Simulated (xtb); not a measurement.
# Frequency calculation of C₄H₇P

System: C₄H₇P.
Method: GFN1-xTB (xtb 6.7.1).

The geometry was optimised with GFN1-xTB.

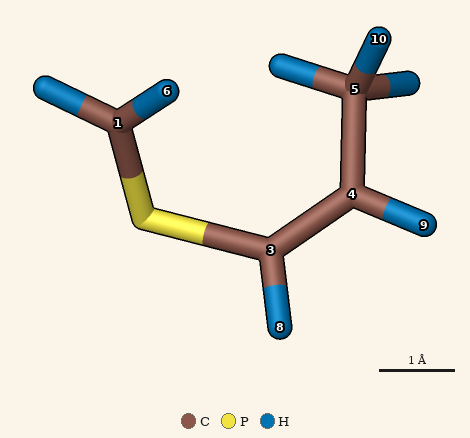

The structure as given in the input (stick view, seen at a tilt; atoms are numbered from 1 in the order of the input). Bond lengths as drawn: C–C 1.33 to 1.50 Å, C–H 1.08 to 1.09 Å and C–P 1.67 to 1.82 Å.

**Key numbers**

| quantity | value |
| --- | --- |
| outcome | converged |
| electrons treated | 28 |
| total energy | −14.778174 hartree |
| dispersion energy | −0.004721 hartree |
| basis functions | 40 |
| HOMO | −11.13 eV |
| LUMO | −7.83 eV |
| zero-point energy | 0.094189 hartree |
| dipole moment | 1.18 D |
| wavenumbers, lowest and highest | 63 and 3108 cm⁻¹ |
| hardware | 1 thread of Intel Xeon @ 2.70GHz, 189 GiB of memory available, shared host |
| wall time | 0.94 s |
| peak memory | 0.071 GiB |

**Notes**

Settings chosen away from the usual ones: method = gfn1-xtb; task = frequencies; x = {"symmetry_threshold": 0.01}; geo = {"prev": "A"}.

**The input (mol.coord)**
```
$coord
     -2.701628056810      2.951298672396     -0.543352952614  c
     -3.602536089464     -0.056068174118     -0.861507242956  p
     -1.443372813989     -1.703947149314      1.258557599001  c
      1.065030746578     -1.871981596316      1.075159678606  c
      2.642271759235     -0.635949532720     -0.920882437791  c
     -1.208498753959      3.670925277914      0.661423040880  h
     -3.686439929397      4.420636323337     -1.574614293344  h
     -2.369697663019     -2.788914506506      2.740972154725  h
      2.123749807899     -3.003870853183      2.427806741352  h
      3.914322002766      0.748010291911     -0.069485229602  h
      1.462931479379      0.318513338306     -2.317352249367  h
      3.803848613520     -2.048670988968     -1.876743706150  h
$end
```

**File xtb.inp**
```
$symmetry
   desy=0.01
$end
```

Run as:
```bash
xtb mol.coord --gfn 1 --input xtb.inp --hess --uhf 0 -P 1 > run.log
```

**Output**
```
* xtb version 6.7.1
   ID    Z sym.   atoms
    1    6 c      1, 3-5
    2   15 p      2
    3    1 h      6-12

           -------------------------------------------------
          |                Calculation Setup                |
           -------------------------------------------------

          program call               : xtb mol.coord --gfn 1 --input xtb.inp --hess --uhf 0 -P 1
          coordinate file            : mol.coord
          omp threads                :                     1

           -------------------------------------------------
          |                 G F N 1 - x T B                 |
           -------------------------------------------------

      * Hamiltonian:
        H0-scaling (s, p, d)           1.850000    2.250000    2.000000
        zeta-weighting                 0.000000
      * Dispersion:
        s8                             2.400000
        a1                             0.630000
        a2                             5.000000
        s9                             0.000000
      * Repulsion:
        kExp                           1.500000
        rExp                           1.000000
      * Coulomb:
        alpha                          2.000000
        third order                    atomic
        anisotropic                    false
      * Halogen bond correction:
        rad-scale                      1.300000
        damping                        0.440000

          ...................................................
          :                      SETUP                      :
          :.................................................:
          :  # basis functions                  40          :
          :  # atomic orbitals                  39          :
          :  # shells                           25          :
          :  # electrons                        28          :
          :  # halogen bonds                     0          :
          :  max. iterations                   250          :
          :  Hamiltonian                  GFN1-xTB          :
          :  restarted?                      false          :
          :  GBSA solvation                  false          :
          :  PC potential                    false          :
          :  electronic temp.          300.0000000     K    :
          :  accuracy                    1.0000000          :
          :  -> integral cutoff          0.2500000E+02      :
          :  -> integral neglect         0.1000000E-07      :
          :  -> SCF convergence          0.1000000E-05 Eh   :
          :  -> wf. convergence          0.2000000E-04 e    :
          :  Broyden damping             0.4000000          :
          :  net charge                          0          :
          :  unpaired electrons                  0          :
          ...................................................

 iter      E             dE          RMSdq      gap      omega  full diag
   1    -14.8850475 -0.148850E+02  0.862E+00    3.55       0.0  T
   2    -14.8097959  0.752516E-01  0.527E+00    3.08       1.0  T
   3    -14.5718553  0.237941E+00  0.562E+00    3.13       1.0  T
   4    -14.9711262 -0.399271E+00  0.127E+00    3.44       1.0  T
   5    -14.9931206 -0.219945E-01  0.236E-01    3.32       1.0  T
   6    -14.9937072 -0.586577E-03  0.764E-02    3.29       1.0  T
   7    -14.9938103 -0.103071E-03  0.436E-02    3.31       1.0  T
   8    -14.9938312 -0.209395E-04  0.210E-02    3.31       1.4  T
   9    -14.9938381 -0.688799E-05  0.687E-04    3.30      42.0  T
  10    -14.9938381 -0.259021E-08  0.393E-04    3.30      73.5  T
  11    -14.9938381 -0.459819E-09  0.289E-04    3.30     100.0  T
  12    -14.9938381 -0.100073E-08  0.134E-04    3.30     215.7  T
  13    -14.9938381 -0.266153E-09  0.596E-06    3.30    4843.2  T

   *** convergence criteria satisfied after 13 iterations ***

         #    Occupation            Energy/Eh            Energy/eV
      -------------------------------------------------------------
         1        2.0000           -0.7414004             -20.1745
       ...           ...                  ...                  ...
         8        2.0000           -0.5219821             -14.2039
         9        2.0000           -0.5051157             -13.7449
        10        2.0000           -0.4951183             -13.4729
        11        2.0000           -0.4710860             -12.8189
        12        2.0000           -0.4390737             -11.9478
        13        2.0000           -0.4204633             -11.4414
        14        2.0000           -0.4091458             -11.1334 (HOMO)
        15                         -0.2877646              -7.8305 (LUMO)
        16                         -0.2488421              -6.7713
        17                         -0.1666061              -4.5336
        18                         -0.1349672              -3.6726
        19                         -0.1152867              -3.1371
       ...                                ...                  ...
        39                          1.0232023              27.8428
      -------------------------------------------------------------
                  HL-Gap            0.1213812 Eh            3.3029 eV
             Fermi-level           -0.3484552 Eh           -9.4819 eV

 SCC (total)                   0 d,  0 h,  0 min,  0.012 sec
 SCC setup                      ...        0 min,  0.000 sec (  0.855%)
 Dispersion                     ...        0 min,  0.000 sec (  0.666%)
 classical contributions        ...        0 min,  0.000 sec (  0.140%)
 integral evaluation            ...        0 min,  0.003 sec ( 23.008%)
 iterations                     ...        0 min,  0.004 sec ( 30.612%)
 molecular gradient             ...        0 min,  0.005 sec ( 43.442%)
 printout                       ...        0 min,  0.000 sec (  1.201%)

         :::::::::::::::::::::::::::::::::::::::::::::::::::::
         ::                     SUMMARY                     ::
         :::::::::::::::::::::::::::::::::::::::::::::::::::::
         :: total energy             -14.778174056463 Eh    ::
         :: gradient norm              0.000123174200 Eh/a0 ::
         :: HOMO-LUMO gap              3.302949338269 eV    ::
         ::.................................................::
         :: SCC energy               -14.993838119567 Eh    ::
         :: -> electrostatic           0.000916407591 Eh    ::
         :: repulsion energy           0.220384753022 Eh    ::
         :: dispersion energy         -0.004720689918 Eh    ::
         :: halogen bond corr.         0.000000000000 Eh    ::
         :: add. restraining           0.000000000000 Eh    ::
         :: total charge               0.000000000000 e     ::
         :::::::::::::::::::::::::::::::::::::::::::::::::::::

           -------------------------------------------------
          |                Numerical Hessian                |
           -------------------------------------------------
step length          :   0.00500
SCC accuracy         :   0.30000
Hessian scale factor :   1.00000
frozen atoms in %    :   0.00000    0
RMS gradient         :   0.00012
estimated CPU  time      0.01 min

writing file <hessian>.

 projected vibrational frequencies (cm⁻¹)
eigval :       -0.00    -0.00     0.00     0.00     0.00     0.00
eigval :       62.82   140.56   181.48   221.30   376.09   496.37
eigval :      601.82   668.34   712.87   775.03   818.26   926.95
eigval :      955.18  1024.80  1040.16  1053.48  1198.26  1321.19
eigval :     1382.48  1394.66  1456.00  1461.50  1659.91  3017.27
eigval :     3043.52  3051.41  3060.69  3062.41  3071.11  3108.13
           -------------------------------------------------
          |                Property Printout                |
           -------------------------------------------------

    * Orbital Energies and Occupations

         #    Occupation            Energy/Eh            Energy/eV
      -------------------------------------------------------------
         1        2.0000           -0.7414003             -20.1745
         2        2.0000           -0.6500077             -17.6876
         3        2.0000           -0.6282139             -17.0946
         4        2.0000           -0.5965045             -16.2317
         5        2.0000           -0.5752653             -15.6538
         6        2.0000           -0.5568324             -15.1522
         7        2.0000           -0.5320304             -14.4773
         8        2.0000           -0.5219822             -14.2039
         9        2.0000           -0.5051157             -13.7449
        10        2.0000           -0.4951183             -13.4729
        11        2.0000           -0.4710860             -12.8189
        12        2.0000           -0.4390737             -11.9478
        13        2.0000           -0.4204632             -11.4414
        14        2.0000           -0.4091458             -11.1334 (HOMO)
        15                         -0.2877646              -7.8305 (LUMO)
        16                         -0.2488421              -6.7713
        17                         -0.1666061              -4.5336
        18                         -0.1349672              -3.6726
        19                         -0.1152867              -3.1371
        20                         -0.0983110              -2.6752
        21                         -0.0788628              -2.1460
        22                         -0.0699702              -1.9040
        23                         -0.0648434              -1.7645
        24                         -0.0496428              -1.3508
        25                         -0.0370586              -1.0084
       ...                                ...                  ...
        39                          1.0232023              27.8428
      -------------------------------------------------------------
                  HL-Gap            0.1213812 Eh            3.3029 eV
             Fermi-level           -0.3484552 Eh           -9.4819 eV

  Mulliken/CM5 charges         n(s)   n(p)   n(d)
     1c    -0.12673 -0.17747   1.043  3.084  0.000
     2p     0.05463 -0.04992   1.827  2.950  0.168
     3c    -0.07575 -0.09741   1.075  3.000  0.000
     4c    -0.00759 -0.06808   1.072  2.936  0.000
     5c    -0.08457 -0.23008   1.005  3.079  0.000
     6h     0.03744  0.09280   0.963  0.000  0.000
     7h     0.03494  0.09061   0.965  0.000  0.000
     8h     0.03430  0.09238   0.966  0.000  0.000
     9h     0.02580  0.08104   0.974  0.000  0.000
    10h     0.03896  0.09055   0.961  0.000  0.000
    11h     0.03198  0.08746   0.968  0.000  0.000
    12h     0.03659  0.08810   0.963  0.000  0.000

Wiberg/Mayer (AO) data.
largest (>0.10) Wiberg bond orders for each atom

 ---------------------------------------------------------------------------
     #   Z sym  total        # sym  WBO       # sym  WBO       # sym  WBO
 ---------------------------------------------------------------------------
     1   6 c    3.988 --     2 p    1.964     7 h    0.969     6 h    0.968
     2  15 p    3.182 --     1 c    1.964     3 c    1.065
     3   6 c    3.989 --     4 c    1.878     2 p    1.065     8 h    0.957
     4   6 c    3.993 --     3 c    1.878     5 c    1.038     9 h    0.969
     5   6 c    3.997 --     4 c    1.038    11 h    0.978    12 h    0.973
                            10 h    0.970
     6   1 h    1.001 --     1 c    0.968
     7   1 h    1.008 --     1 c    0.969
     8   1 h    1.008 --     3 c    0.957
     9   1 h    1.005 --     4 c    0.969
    10   1 h    1.006 --     5 c    0.970
    11   1 h    1.017 --     5 c    0.978
    12   1 h    1.006 --     5 c    0.973
 ---------------------------------------------------------------------------

Topologies differ in total number of bonds
Writing topology from bond orders to xtbtopo.mol

 dipole moment from electron density (au)
     X       Y       Z
   0.3846  -0.2068   0.1521  total (Debye):    1.175

           -------------------------------------------------
          |               Frequency Printout                |
Molecule has no symmetry elements
It seems to be the C1 point group
           -------------------------------------------------
 projected vibrational frequencies (cm⁻¹)
eigval :       -0.00    -0.00     0.00     0.00     0.00     0.00
eigval :       62.82   140.56   181.48   221.30   376.09   496.37
eigval :      601.82   668.34   712.87   775.03   818.26   926.95
eigval :      955.18  1024.80  1040.16  1053.48  1198.26  1321.19
eigval :     1382.48  1394.66  1456.00  1461.50  1659.91  3017.27
eigval :     3043.52  3051.41  3060.69  3062.41  3071.11  3108.13
 reduced masses (amu)
   1: 10.15   2: 16.52   3: 18.69   4: 15.84   5: 19.19   6: 13.14   7: 12.83   8:  5.09
   9:  7.78  10: 12.56  11:  9.82  12:  9.36  13:  7.21  14:  5.72  15:  9.11  16:  3.74
  17:  5.58  18:  2.88  19:  6.35  20:  4.52  21: 11.43  22:  8.52  23:  3.48  24:  4.30
  25:  3.72  26:  3.44  27:  1.54  28:  1.68  29: 11.49  30:  1.28  31:  1.78  32:  1.98
  33:  1.85  34:  1.61  35:  1.98  36:  2.06
 IR intensities (km·mol⁻¹)
   1:  0.22   2:  0.03   3:  0.08   4:  0.15   5:  0.03   6:  0.10   7:  0.12   8:  0.82
   9:  0.30  10:  0.06  11:  1.41  12: 15.38  13: 18.52  14: 38.52  15: 39.64  16: 69.53
  17: 76.38  18:  2.19  19: 16.28  20:  2.50  21: 31.29  22: 35.20  23:  1.53  24:  0.51
  25: 23.91  26: 10.78  27: 10.99  28: 16.58  29: 40.00  30: 13.58  31:  4.88  32: 10.88
  33: 18.10  34:  8.42  35: 32.93  36:  8.62
 Raman intensities (Ä⁴*amu⁻¹)
   1:  0.00   2:  0.00   3:  0.00   4:  0.00   5:  0.00   6:  0.00   7:  0.00   8:  0.00
   9:  0.00  10:  0.00  11:  0.00  12:  0.00  13:  0.00  14:  0.00  15:  0.00  16:  0.00
  17:  0.00  18:  0.00  19:  0.00  20:  0.00  21:  0.00  22:  0.00  23:  0.00  24:  0.00
  25:  0.00  26:  0.00  27:  0.00  28:  0.00  29:  0.00  30:  0.00  31:  0.00  32:  0.00
  33:  0.00  34:  0.00  35:  0.00  36:  0.00
 output can be read by thermo (or use thermo option).
 writing <g98.out> molden fake output.
 recommended (thermochemical) frequency scaling factor: 1.0
           -------------------------------------------------
          |             Thermodynamic Functions             |
           -------------------------------------------------

c1  symmetry found (for desy threshold:  0.10E-01) used in thermo

          ...................................................
          :                      SETUP                      :
          :.................................................:
          :  # frequencies                          30      :
          :  # imaginary freq.                       0      :
          :  linear?                             false      :
          :  only rotor calc.                    false      :
          :  symmetry                               c1      :
          :  rotational number                       1      :
          :  scaling factor                  1.0000000      :
          :  rotor cutoff                   50.0000000 cm⁻¹ :
          :  imag. cutoff                  -20.0000000 cm⁻¹ :
          :.................................................:

    mode    ω/cm⁻¹     T·S(HO)/kcal·mol⁻¹    T·S(FR)/kcal·mol⁻¹   T·S(vib)
   ------------------------------------------------------------------------
       1     62.82    -1.30187 ( 71.37%)    -0.98842 ( 28.63%)    -1.21211
       2    140.56    -0.83369 ( 98.42%)    -0.75013 (  1.58%)    -0.83238
       3    181.48    -0.68966 ( 99.43%)    -0.67448 (  0.57%)    -0.68957
       4    221.30    -0.58092 ( 99.74%)    -0.61575 (  0.26%)    -0.58101
   ------------------------------------------------------------------------

   temp. (K)  partition function   enthalpy   heat capacity  entropy
                                   cal/mol     cal/K/mol   cal/K/mol   J/K/mol
 298.15  VIB   33.3                 2474.313     16.756     14.962
         ROT  0.130E+06              888.752      2.981     26.388
         INT  0.435E+07             3363.065     19.737     41.351
         TR   0.773E+27             1481.254      4.968     39.253
         TOT                        4844.3191    24.7048    80.6037   337.2458

       T/K    H(0)-H(T)+PV         H(T)/Eh          T*S/Eh         G(T)/Eh
   ------------------------------------------------------------------------
    298.15    0.771991E-02    0.101909E+00    0.382974E-01    0.636112E-01
   ------------------------------------------------------------------------

         :::::::::::::::::::::::::::::::::::::::::::::::::::::
         ::                  THERMODYNAMIC                  ::
         :::::::::::::::::::::::::::::::::::::::::::::::::::::
         :: total free energy         -14.714562866466 Eh   ::
         ::.................................................::
         :: total energy              -14.778174056464 Eh   ::
         :: zero point energy           0.094188688903 Eh   ::
         :: G(RRHO) w/o ZPVE           -0.030577498905 Eh   ::
         :: G(RRHO) contrib.            0.063611189998 Eh   ::
         :::::::::::::::::::::::::::::::::::::::::::::::::::::

           -------------------------------------------------
          | TOTAL ENERGY              -14.778174056464 Eh   |
          | TOTAL ENTHALPY            -14.676265453697 Eh   |
          | TOTAL FREE ENERGY         -14.714562866466 Eh   |
          | GRADIENT NORM               0.000123173218 Eh/α |
          | HOMO-LUMO GAP               3.302949759117 eV   |
           -------------------------------------------------

------------------------------------------------------------------------
------------------------------------------------------------------------
 total:
 *  cpu-time:     0 d,  0 h,  0 min,  0.901 sec
 * ratio c/w:     0.996 speedup
 SCF:
 *  cpu-time:     0 d,  0 h,  0 min,  0.012 sec
 * ratio c/w:     0.991 speedup
 analytical hessian:
 *  cpu-time:     0 d,  0 h,  0 min,  0.881 sec
 * ratio c/w:     0.997 speedup
```

**Standard error**
```
normal termination of xtb
```

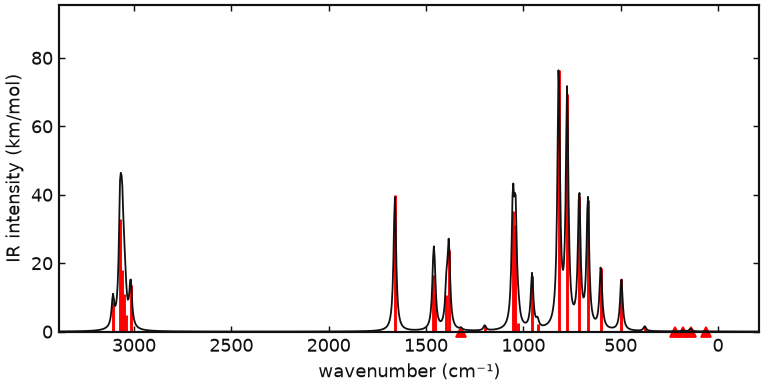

Harmonic infrared spectrum, unscaled: sticks (degenerate modes added up, dark ones marked on the axis) with a Lorentzian envelope of 16 cm⁻¹ full width, scaled to the tallest stick. 30 modes from 63 to 3108 cm⁻¹, none imaginary. The strongest line is at 818 cm⁻¹ (76 km/mol).

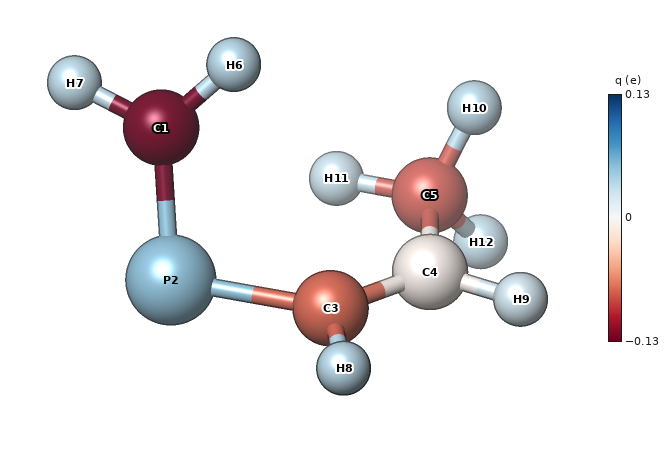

Mulliken charges, as the colour of each atom (ball-and-stick view, seen at a tilt; atoms are numbered from 1 in the order of the input). By element: C −0.13 to −0.01, P +0.05 and H +0.03 to +0.04 e.
